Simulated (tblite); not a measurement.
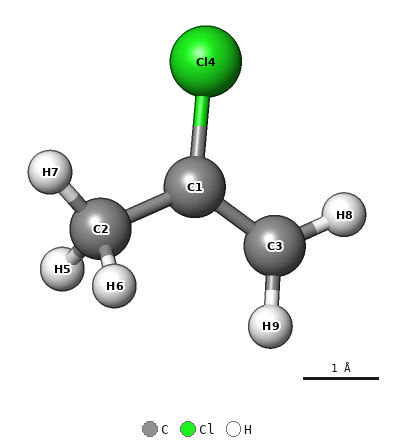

The input geometry (ball-and-stick view, seen at a tilt; atoms are numbered from 1 in the order of the input). Bond lengths as drawn: C–C 1.38 to 1.47 Å, C–Cl 1.69 Å and C–H 1.08 to 1.10 Å.

# Frequency calculation of C$_{3}$H$_{5}$Cl (charge +1)

System: C$_{3}$H$_{5}$Cl, charge +1, multiplicity 2, SMILES [CH2+][C](C)Cl.
Method: GFN2-xTB harmonic vibrations, gas phase (tblite 0.8.0).

**The input**
```
{"job": {"kind": "ir", "xc": "GFN2-xTB", "basis": "xTB"}, "charge": 1, "multiplicity": 2}
C      0.280734    -0.098366     0.633371
C      1.414331    -0.399365    -0.245823
C     -0.763641    -0.974596     0.817003
Cl     0.252555     1.378197     1.463342
H      2.017915    -1.209405     0.185041
H      1.069266    -0.801150    -1.203406
H      2.061948     0.458507    -0.407867
H     -1.597234    -0.746231     1.465837
H     -0.778714    -1.929729     0.309005
```

The first line tells a small driver script what to run in tblite; the rest is the geometry in Å.

Launch command:
```bash
OMP_NUM_THREADS=1 python <driver script> task.json out
```

**Output**
```
mode    cm-1     km/mol
  1      53.9      8.84
  2     354.9      0.87
  3     363.7      1.23
  4     375.5      0.20
  5     429.0     15.52
  6     651.9      0.45
  7     862.4      4.49
  8     911.0      5.30
  9     930.8     40.26
 10     996.5     15.46
 11    1155.7     58.58
 12    1311.0     28.03
 13    1313.0    197.49
 14    1319.0    101.50
 15    1403.0     26.03
 16    1452.1     21.49
 17    2908.6     69.44
 18    2970.5     95.21
 19    3058.0     58.09
 20    3064.3     19.52
 21    3100.0     22.59
ZPE 173.368  H(298)-E 189.961  G(298)-E 97.399 kJ/mol  S 310.45 J/(mol K)
```

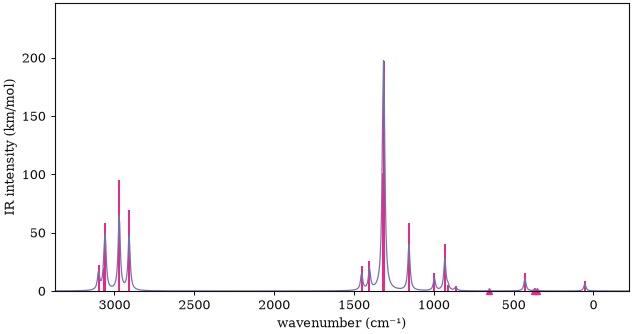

Harmonic infrared spectrum, unscaled: sticks (degenerate modes added up, dark ones marked on the axis) with a Lorentzian envelope of 16 cm⁻¹ full width, scaled to the tallest stick. 21 modes from 54 to 3100 cm⁻¹, none imaginary. The strongest line is at 1313 cm⁻¹ (197 km/mol).

**Key numbers**

```csv
quantity,value
outcome,converged
total energy,−353.1837 eV
zero-point energy,41.4360 kcal/mol
hardware,"1 CPU thread, shared host"
peak memory,0.38 GiB
```

Cost: the GFN2-xTB harmonic vibrations run behind this (9 atoms in its input) took 0.2 s of wall time on one thread of Intel Xeon Platinum 8488C. The machine was shared with other jobs.
